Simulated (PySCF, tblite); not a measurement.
# C6H12BFO2: geometry, infrared bands and NMR shifts

Wanted: the infrared bands and NMR shifts of C6H12BFO2 (`[BH3-][O+](C)[C@](F)(C=C)C(C)=O`), by calculation.

The runs use tblite 0.8.0 and PySCF 2.14.0, with density-fitted response routines of our own; the level of theory stands in each step. All values are computed, except where a source is named. Atoms count from 0, in the outputs and in this text.

## Step 1: Starting geometry

22 atoms, charge 0, multiplicity 1; geometry from: force field or distance geometry start.

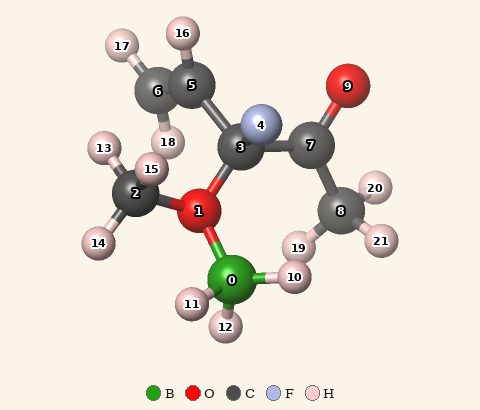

The starting geometry (boron green, oxygen red, carbon dark grey, fluorine light blue, hydrogen pink), atoms numbered.

## Step 2: Optimising the geometry with GFN2-xTB

The job: settings as JSON, then the geometry in Å.

```
{"job": {"kind": "relax", "xc": "GFN2-xTB", "basis": "xTB"}, "charge": 0, "multiplicity": 1}
B     -1.338300    -1.298900    -0.652700
O     -0.821200    -0.045800    -0.204800
C     -1.840900     0.678800     0.396400
C      0.228000    -0.005400     0.638000
F     -0.163100    -0.584100     1.867600
C      0.524500     1.418000     0.937800
C      0.833400     2.283700    -0.033600
C      1.493800    -0.638600     0.273700
C      1.732200    -1.346400    -0.995500
O      2.422400    -0.586600     1.080200
H     -0.886800    -2.282200    -0.181400
H     -2.530900    -1.316700    -0.439100
H     -1.280400    -1.303500    -1.850300
H     -1.491400     1.705500     0.537000
H     -2.778500     0.662600    -0.197700
H     -2.078200     0.289800     1.437700
H      0.505200     1.782000     1.968200
H      1.053100     3.326000     0.178400
H      0.853400     1.901600    -1.056300
H      1.226700    -0.930700    -1.870200
H      2.818100    -1.272200    -1.212200
H      1.508600    -2.417600    -0.814200
```

Launch:

```bash
> OMP_NUM_THREADS=1 python probes_run.py task.json out
```

One launch serves the whole session: the jobs run in the order shown.

Output:

```text
step      E/eV     max force
  0    -896.76395    4.234
  1    -897.26295    3.150
  2    -897.48864    2.105
  3    -897.59944    0.834
  4    -897.71141    0.890
  5    -897.75421    0.855
  6    -897.78621    0.483
  7    -897.81648    0.431
  8    -897.85067    0.540
  9    -897.86609    0.328
 10    -897.87728    0.220
 11    -897.88554    0.255
 12    -897.89412    0.330
 13    -897.90143    0.249
 14    -897.90878    0.213
 15    -897.91721    0.246
 16    -897.92715    0.321
 17    -897.93783    0.343
 18    -897.94825    0.288
 19    -897.95736    0.263
 20    -897.96526    0.254
 21    -897.97179    0.157
 22    -897.97665    0.208
 23    -897.98050    0.204
 24    -897.98392    0.169
 25    -897.98744    0.159
 26    -897.99171    0.201
 27    -897.99722    0.221
 28    -898.00401    0.258
 29    -898.01095    0.234
 30    -898.01699    0.161
 31    -898.02275    0.179
 32    -898.02851    0.212
 33    -898.03507    0.263
 34    -898.04359    0.254
 35    -898.05260    0.238
 36    -898.05967    0.166
 37    -898.06517    0.170
 38    -898.07175    0.228
 39    -898.08046    0.236
 40    -898.08927    0.336
 41    -898.09480    0.426
 42    -898.10611    0.216
 43    -898.11724    0.190
 44    -898.12680    0.189
 45    -898.13622    0.199
 46    -898.14264    0.235
 47    -898.14912    0.244
 48    -898.15384    0.163
 49    -898.15708    0.112
 50    -898.16000    0.100
 51    -898.16257    0.117
 52    -898.16437    0.187
 53    -898.16557    0.096
 54    -898.16646    0.070
 55    -898.16721    0.058
 56    -898.16781    0.062
 57    -898.16865    0.086
 58    -898.16953    0.102
 59    -898.17053    0.089
 60    -898.17152    0.081
 61    -898.17262    0.084
 62    -898.17406    0.107
 63    -898.17614    0.162
 64    -898.17870    0.166
 65    -898.18086    0.115
 66    -898.18222    0.090
 67    -898.18331    0.071
 68    -898.18448    0.086
 69    -898.18570    0.075
 70    -898.18671    0.081
 71    -898.18741    0.104
 72    -898.18799    0.050
 73    -898.18850    0.050
 74    -898.18894    0.050
 75    -898.18924    0.051
 76    -898.18966    0.049
 77    -898.19014    0.053
 78    -898.19071    0.050
 79    -898.19129    0.063
 80    -898.19192    0.065
 81    -898.19261    0.061
 82    -898.19335    0.068
 83    -898.19405    0.078
 84    -898.19468    0.075
 85    -898.19525    0.067
 86    -898.19572    0.055
 87    -898.19609    0.045
 88    -898.19633    0.032
 89    -898.19658    0.032
 90    -898.19685    0.031
 91    -898.19712    0.045
 92    -898.19736    0.048
 93    -898.19756    0.039
 94    -898.19774    0.031
 95    -898.19793    0.030
 96    -898.19811    0.038
 97    -898.19831    0.044
 98    -898.19855    0.040
 99    -898.19891    0.042
100    -898.19943    0.050
101    -898.20011    0.058
102    -898.20085    0.090
103    -898.20179    0.086
104    -898.20278    0.101
105    -898.20473    0.090
106    -898.20696    0.109
107    -898.20885    0.143
108    -898.20992    0.232
109    -898.21246    0.092
110    -898.21415    0.078
111    -898.21759    0.140
112    -898.21896    0.076
113    -898.22026    0.063
114    -898.22122    0.079
115    -898.22238    0.097
116    -898.22319    0.132
117    -898.22491    0.083
118    -898.22610    0.089
119    -898.22706    0.052
120    -898.22786    0.061
121    -898.22875    0.078
122    -898.22957    0.071
123    -898.23017    0.064
124    -898.23077    0.049
125    -898.23110    0.077
126    -898.23130    0.057
127    -898.23147    0.047
128    -898.23173    0.030
129    -898.23186    0.025
130    -898.23200    0.031
131    -898.23216    0.036
132    -898.23234    0.044
133    -898.23251    0.044
134    -898.23269    0.033
135    -898.23291    0.026
136    -898.23317    0.037
137    -898.23338    0.039
138    -898.23359    0.027
139    -898.23377    0.030
140    -898.23394    0.032
141    -898.23411    0.029
142    -898.23427    0.024
143    -898.23442    0.024
144    -898.23455    0.028
145    -898.23469    0.032
146    -898.23485    0.038
147    -898.23503    0.033
148    -898.23521    0.026
149    -898.23537    0.031
150    -898.23549    0.030
151    -898.23559    0.024
152    -898.23570    0.025
153    -898.23585    0.028
154    -898.23602    0.027
155    -898.23618    0.025
156    -898.23631    0.025
157    -898.23641    0.022
158    -898.23649    0.024
159    -898.23656    0.017
160    -898.23662    0.014
161    -898.23666    0.013
162    -898.23669    0.014
163    -898.23672    0.010
164    -898.23674    0.008
```

The steps of the relaxation: (not every step is listed)

```csv
step,energy from step 0 (eV),largest force (eV/Å)
0,0.0000,4.2338
1,-0.4990,3.1505
2,-0.7247,2.1053
3,-0.8355,0.8336
4,-0.9475,0.8902
5,-0.9903,0.8551
6,-1.0223,0.4827
7,-1.0525,0.4312
8,-1.0867,0.5403
23,-1.2165,0.2043
38,-1.3078,0.2285
53,-1.4016,0.0963
68,-1.4205,0.0862
83,-1.4301,0.0775
98,-1.4346,0.0396
113,-1.4563,0.0633
128,-1.4678,0.0304
143,-1.4705,0.0242
158,-1.4725,0.0244
159,-1.4726,0.0169
160,-1.4727,0.0143
161,-1.4727,0.0128
162,-1.4727,0.0139
163,-1.4728,0.0105
164,-1.4728,0.0081
```

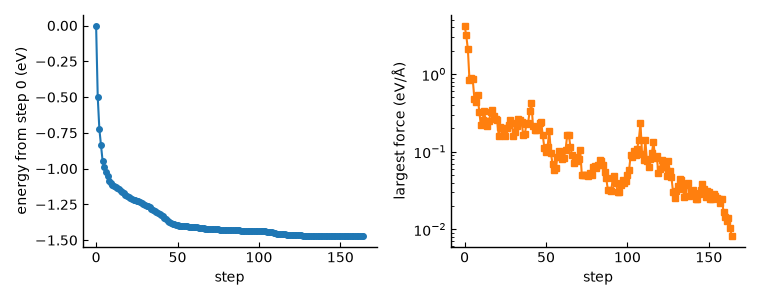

Energy and largest force along the relaxation.

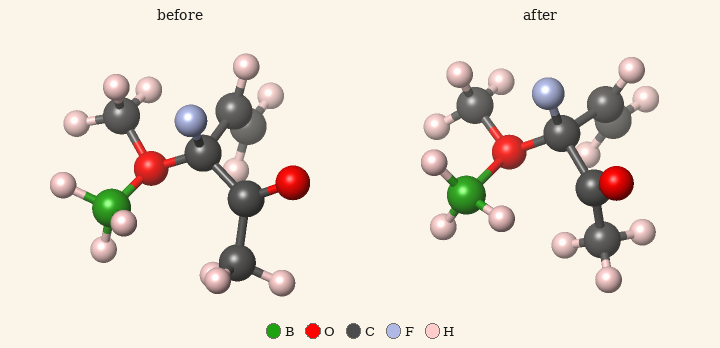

The geometry before (left) and after (right).

Distances of close pairs at the start and the end, largest changes first:

| bond | before (Å) | after (Å) | change (Å) |
| --- | --- | --- | --- |
| B0–O1 | 1.428 | 1.698 | +0.270 |
| C3–C7 | 1.461 | 1.567 | +0.105 |
| O1–C3 | 1.346 | 1.399 | +0.052 |
| C2–H15 | 1.137 | 1.092 | -0.045 |
| O1–C2 | 1.388 | 1.427 | +0.039 |
| C3–F4 | 1.414 | 1.377 | -0.037 |
| C7–O9 | 1.231 | 1.197 | -0.034 |
| B0–H11 | 1.212 | 1.182 | -0.030 |

The end geometry stands in the next job.

## Step 3: Vibrational analysis with GFN2-xTB

The job: settings as JSON, then the geometry in Å.

```
{"job": {"kind": "ir", "xc": "GFN2-xTB", "basis": "xTB"}, "charge": 0, "multiplicity": 1}
B     -1.414210    -1.630690    -0.439590
O     -0.874785    -0.050592    -0.131177
C     -1.976860     0.806040     0.164617
C      0.167758     0.000915     0.800134
F     -0.320971    -0.345081     2.040186
C      0.826209     1.352193     0.912195
C      1.002437     2.179024    -0.102839
C      1.285482    -1.022986     0.404564
C      1.747609    -0.916225    -1.020807
O      1.816615    -1.684077     1.249722
H     -0.441906    -2.288126    -0.258479
H     -2.283343    -1.849226     0.330562
H     -1.749653    -1.553982    -1.572873
H     -1.639421     1.842373     0.225727
H     -2.679179     0.682461    -0.656116
H     -2.458063     0.513882     1.100181
H      1.183136     1.574466     1.907048
H      1.505043     3.121401     0.026205
H      0.648811     1.952668    -1.095583
H      0.931618    -0.672142    -1.691617
H      2.507356    -0.136156    -1.070625
H      2.205905    -1.856752    -1.314296
```

Output:

```text
mode    cm-1     km/mol
  1      69.8      1.92
  2     106.2      6.77
  3     126.6      0.62
  4     144.1      1.91
  5     162.2     10.10
  6     179.0      2.31
  7     186.4      0.89
  8     206.7      2.32
  9     233.1     13.86
 10     259.8      3.21
 11     276.4     12.52
 12     326.9      1.93
 13     332.9      9.62
 14     382.0     14.25
 15     431.8      2.61
 16     444.9     43.99
 17     529.4     22.97
 18     553.0      9.17
 19     600.7      9.04
 20     635.7     52.37
 21     730.9     21.52
 22     847.3     91.51
 23     877.5     32.21
 24     901.5      9.84
 25     954.8     83.13
 26     966.8     33.22
 27     978.9     54.34
 28    1006.5      4.44
 29    1019.1     19.14
 30    1047.4     61.64
 31    1067.4     99.20
 32    1108.8    131.76
 33    1119.8    140.10
 34    1136.1     59.87
 35    1154.1     66.09
 36    1164.6     19.16
 37    1226.1     29.86
 38    1240.1     25.83
 39    1260.7      1.81
 40    1364.0     38.35
 41    1390.2      7.49
 42    1396.6      2.02
 43    1437.3      7.26
 44    1447.3      5.47
 45    1450.8     10.77
 46    1463.9     11.78
 47    1695.2     10.34
 48    1787.7    376.76
 49    2492.9    242.25
 50    2518.7    177.01
 51    2544.5    183.60
 52    2989.8      7.99
 53    2993.0     20.34
 54    3006.0      7.41
 55    3048.4      2.22
 56    3057.2      1.26
 57    3077.2      2.98
 58    3092.9      1.11
 59    3106.3      9.62
 60    3140.3     16.61
```

The strongest bands and the atoms that carry them (share of the mass-weighted mode):

```
cm⁻¹  km/mol                                  atoms
 847    91.5  H10 47 %, H12 14 %, B0 12 %, H11 12 %
1067    99.2                       C3 24 %, O1 17 %
1109   131.8                       C7 19 %, C3 16 %
1120   140.1           H12 23 %, H10 23 %, H11 21 %
1788   376.8                       C7 61 %, O9 38 %
2493   242.2                               H10 92 %
2519   177.0                               H12 92 %
2544   183.6                               H11 91 %
```

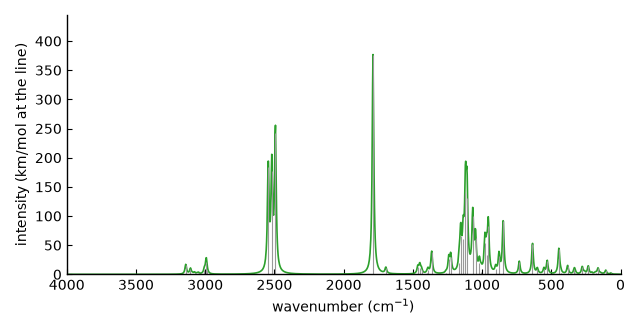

The infrared spectrum from these modes, unscaled. Lines are broadened to a width of 14 cm⁻¹ (Lorentzian).

## Step 4: Shielding tensors: PBE0/pcSseg-1

The job, as its differences from that of step 3:

```diff
@@ -1,2 +1,2 @@
-{"job": {"kind": "ir", "xc": "GFN2-xTB", "basis": "xTB"}, "charge": 0, "multiplicity": 1}
+{"job": {"kind": "nmr", "xc": "PBE0", "basis": "pcSseg-1"}, "charge": 0, "multiplicity": 1}
 B     -1.414210    -1.630690    -0.439590
```

With the program's defaults for keys left out, this is: GIAO PBE0/pcSseg-1 NMR shielding, non-relativistic, gas phase.

Output:

```text
coarse grid: 18304 points
cycle   1  E = -509.9933309188  dE =  1.370e+00  |g| = 1.017e+00  |ddm| = 4.031e+00
cycle   2  E = -509.3840313654  dE =  6.093e-01  |g| = 2.087e+00  |ddm| = 2.851e+00
cycle   3  E = -510.1866303889  dE = -8.026e-01  |g| = 2.533e-01  |ddm| = 2.233e+00
cycle   4  E = -510.1988903347  dE = -1.226e-02  |g| = 1.064e-01  |ddm| = 2.729e-01
cycle   5  E = -510.2007602171  dE = -1.870e-03  |g| = 2.962e-02  |ddm| = 8.711e-02
cycle   6  E = -510.2009350236  dE = -1.748e-04  |g| = 7.655e-03  |ddm| = 2.530e-02
cycle   7  E = -510.2009456147  dE = -1.059e-05  |g| = 2.925e-03  |ddm| = 7.296e-03
cycle   8  E = -510.2009474907  dE = -1.876e-06  |g| = 8.000e-04  |ddm| = 2.598e-03
final grid: 176944 points
cycle   9  E = -510.2908597169  dE = -5.717e-05  |g| = 1.675e-02  |ddm| = 4.469e-02
cycle  10  E = -510.2907625275  dE =  9.719e-05  |g| = 2.871e-02  |ddm| = 3.070e-02
cycle  11  E = -510.2909112924  dE = -1.488e-04  |g| = 4.142e-03  |ddm| = 2.153e-02
cycle  12  E = -510.2909144690  dE = -3.177e-06  |g| = 6.531e-04  |ddm| = 3.223e-03
cycle  13  E = -510.2909145435  dE = -7.445e-08  |g| = 2.170e-04  |ddm| = 6.780e-04
cycle  14  E = -510.2909145528  dE = -9.327e-09  |g| = 6.910e-05  |ddm| = 2.363e-04
cycle  15  E = -510.2909145536  dE = -8.013e-10  |g| = 1.764e-05  |ddm| = 6.041e-05
converged SCF energy = -510.2909145536

GIAO shielding tensors (ppm)
atom      isotropic    diamagn.    paramagn.     s11        s22        s33       span
  0 B       95.803     192.882     -97.079     67.008     71.732    148.669     81.661
  1 O      275.351     402.938    -127.586    220.988    276.104    328.963    107.975
  2 C      128.238     246.075    -117.837     96.440    105.082    183.191     86.750
  3 C       65.390     249.594    -184.204     54.576     61.736     79.858     25.281
  4 F      327.785     477.375    -149.589    241.048    345.733    396.575    155.527
  5 C       43.189     257.184    -213.996    -70.033     61.710    137.889    207.922
  6 C       55.365     257.589    -202.224    -62.777     54.608    174.263    237.041
  7 C      -10.377     249.735    -260.113   -111.523     -2.083     82.475    193.998
  8 C      162.822     255.421     -92.599    149.954    154.333    184.180     34.226
  9 O     -314.069     395.698    -709.767   -886.003   -411.799    355.594   1241.596
 10 H       28.373      32.256      -3.882     24.542     26.164     34.415      9.873
 11 H       28.296      31.853      -3.557     24.561     26.412     33.916      9.355
 12 H       28.246      32.271      -4.025     24.570     26.498     33.671      9.101
 13 H       27.701      30.507      -2.806     22.469     27.762     32.872     10.403
 14 H       27.855      29.545      -1.689     23.971     25.846     33.748      9.777
 15 H       27.890      29.777      -1.887     23.950     25.915     33.806      9.856
 16 H       25.512      31.659      -6.147     23.494     24.900     28.144      4.651
 17 H       25.723      28.620      -2.897     23.405     25.060     28.703      5.298
 18 H       25.757      33.804      -8.047     21.374     25.671     30.226      8.851
 19 H       29.032      33.183      -4.151     25.423     30.072     31.601      6.178
 20 H       29.407      30.244      -0.838     24.585     29.565     34.069      9.484
 21 H       29.521      28.782       0.739     26.290     27.307     34.965      8.676
```

It took 68 s on 1 thread of Arm Neoverse V1, shared host; peak memory 1.1 GiB.

Shifts follow as δ = σ(reference) − σ, with reference shieldings (ppm) from runs at the same level and on the same kind of geometry: ¹H TMS 31.72, ¹³C TMS 186.9, ¹⁹F CFCl3 170.9, ¹⁷O H2O 336.1, ¹¹B BF3·OEt2 100.1. The references are single molecules in the gas phase, so shifts against H2O, NH3, PH3, H3PO4 or CFCl3 are not on the usual liquid scales and can be off by tens of ppm. Atoms listed in one row are averaged.

```
        atoms                                                      environment  σ (ppm)  δ (ppm)  δ scaled to CDCl3
           C7                                           ketone carbonyl carbon    -10.4    197.3              190.7
           C5                                                        alkene CH     43.2    143.7              138.4
           C6                                             terminal =CH2 carbon     55.4    131.6              126.5
           C3  fully substituted sp3 carbon bonded to F and O, α to a carbonyl     65.4    121.5              116.7
           C2                                        methyl carbon bonded to O    128.2     58.7               55.4
           C8                                    methyl carbon α to a carbonyl    162.8     24.1               21.6
          H16                                         hydrogen on an alkene CH    25.51     6.20               5.95
          H17                               hydrogen on a terminal =CH2 carbon    25.72     5.99               5.76
          H18                               hydrogen on a terminal =CH2 carbon    25.76     5.96               5.72
H13, H14, H15                          hydrogen on a methyl carbon bonded to O    27.82     3.90               3.78
H10, H11, H12                                  hydrogen on a boron bonded to O    28.31     3.41                  –
H19, H20, H21                      hydrogen on a methyl carbon α to a carbonyl    29.32     2.40               2.37
           B0                                           boron bonded to O, 3 H     95.8      4.3                  –
           O9                                                    ketone oxygen   -314.1    650.1                  –
           O1                                   donor oxygen of a Lewis adduct    275.4     60.7                  –
           F4                                        fluorine on an sp3 carbon    327.8   -156.8                  –
```

The scaled column applies a straight-line fit of computed shieldings to shifts measured in CDCl3, and one for carbons that bear F (root-mean-square error 0.16 ppm for H, 1.9 ppm for C).

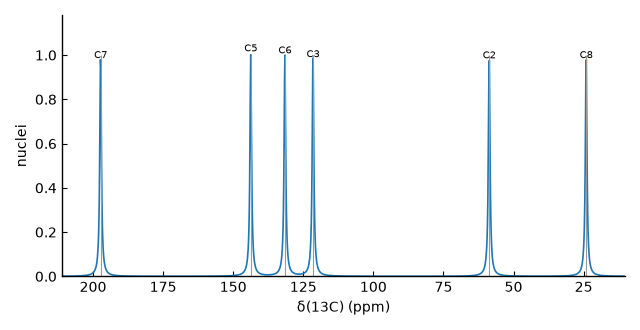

¹³C lines at the computed shifts, without couplings. Lines are broadened to a width of 0.69 ppm (Lorentzian).

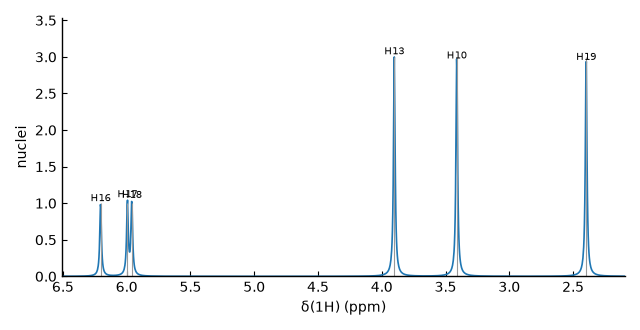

¹H lines at the computed shifts, without couplings. Lines are broadened to a width of 0.02 ppm (Lorentzian).

Charges from the same density, by scheme (e):

| atoms | Mulliken | IAO | Hirshfeld | ESP fit |
| --- | --- | --- | --- | --- |
| B0 | -0.04 | -0.29 | -0.05 | -0.04 |
| O1 | -0.54 | -0.19 | 0.02 | 0.03 |
| C2 | -0.03 | -0.22 | -0.02 | -0.37 |
| C3 | 0.40 | 0.42 | 0.18 | 0.03 |
| F4 | -0.29 | -0.29 | -0.08 | -0.16 |
| C5 | -0.21 | -0.17 | -0.05 | -0.08 |
| C6 | -0.10 | -0.29 | -0.07 | -0.45 |
| C7 | 0.16 | 0.39 | 0.16 | 0.66 |
| C8 | -0.26 | -0.48 | -0.13 | -0.65 |
| O9 | -0.31 | -0.37 | -0.21 | -0.45 |

IAO charges:

B0 -0.29; O1 -0.19; C2 -0.22; C3 0.42; F4 -0.29; C5 -0.17; C6 -0.29; C7 0.39; C8 -0.48; O9 -0.37; H10 -0.01; H11 -0.01; H12 -0.01; H13 0.16; H14 0.18; H15 0.17; H16 0.18; H17 0.17; H18 0.16; H19 0.17; H20 0.17; H21 0.18

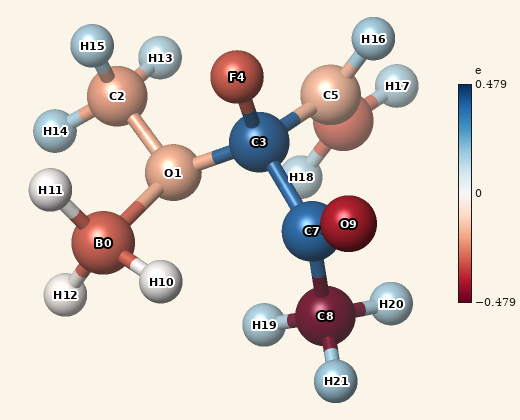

IAO charges, as colours on the atoms.

Mayer bond orders: B0–O1 0.38, O1–C2 0.81, O1–C3 0.82, C3–F4 0.89, C3–C5 1.02, C5–C6 1.93, C3–C7 0.86, C7–C8 1.00, C7–O9 2.05.

Orbitals, density, ELF and potential are computed afterwards from the orbital file.

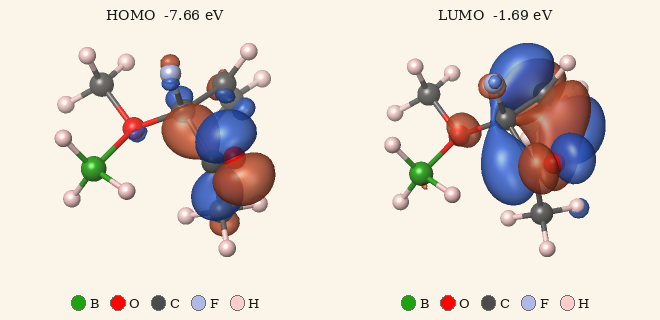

Frontier orbitals at PBE0/pcSseg-1; each surface holds 70 % of the orbital's density, blue and red mark the sign.

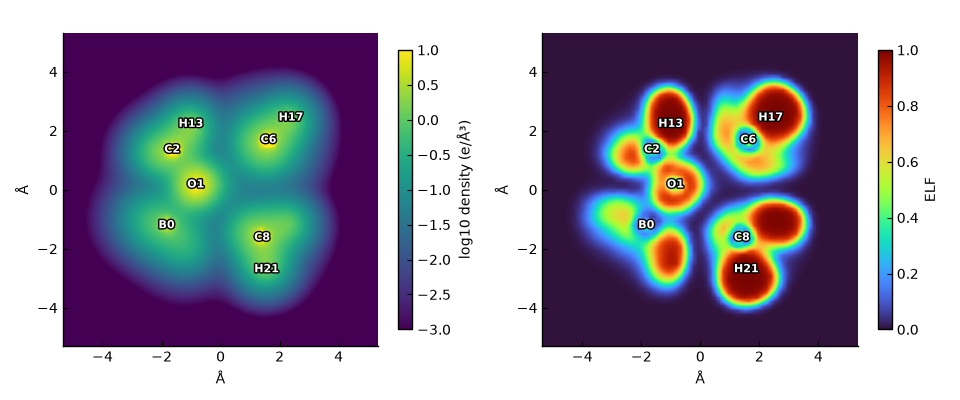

Density (left) and ELF (right) in a plane through or near 8 of the atoms.

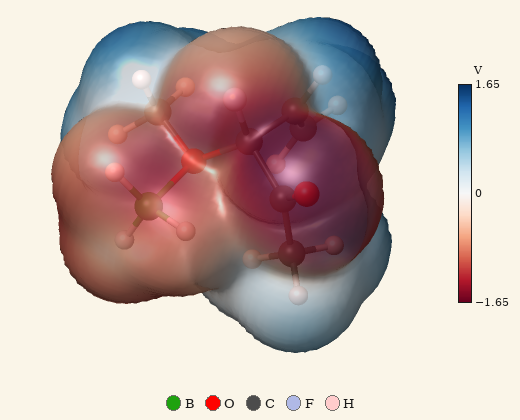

The potential that a unit positive charge feels on the 0.002 e/bohr³ surface, from -1.65 V near O9 to 1.44 V near H18.

## Step 5: What came out

| quantity | value |
| --- | --- |
| strongest single infrared mode (GFN2-xTB) | 1788 cm⁻¹, 377 km/mol |
| zero-point energy (GFN2-xTB) | 106.5 kcal/mol |
| ¹³C shifts against TMS (PBE0/pcSseg-1) | 197.3, 143.7, 131.6, 121.5, 58.7, 24.1 ppm |
| ¹H shifts against TMS (PBE0/pcSseg-1, means over atoms taken as alike) | 6.20, 5.99, 5.96, 3.90, 3.41, 2.40 ppm |
| ¹¹B shifts against BF3·OEt2 (PBE0/pcSseg-1) | 4.3 ppm |
| ¹⁷O shifts against H2O (PBE0/pcSseg-1) | 650.1, 60.7 ppm |
| ¹⁹F shifts against CFCl3 (PBE0/pcSseg-1) | -156.8 ppm |
| surface potential, least and greatest | -1.65 V and 1.44 V |

**Reading.** Relaxing lowered the energy by 1.473 eV in 164 steps; the close pair that moved most is B0–O1, from 1.428 to 1.698 Å. All 60 modes are real, so the xTB geometry is a minimum. The strongest single mode, at 1788 cm⁻¹, moves mainly C7 and O9. GFN2-xTB is a fitted tight-binding method: band positions and strengths are rough. Its intensities can rank the bands wrongly. The most deshielded carbon is C7 (ketone carbonyl carbon), at 197.3 ppm: the double bond to the heteroatom, with no lone-pair donor beside it, deshields it most. H16 (hydrogen on an alkene CH) lies farthest downfield among hydrogen, at 6.20 ppm; olefinic region. At PBE0/pcSseg-1: The widest tensor belongs to O9: span 1242 ppm, with a paramagnetic part of -710 ppm. At PBE0/pcSseg-1, counted by nearest atom on the grid, the HOMO lies on O9 56 %; C3 11 %, the LUMO on C5, C6, C7 about 17 % each; O9 14 %.
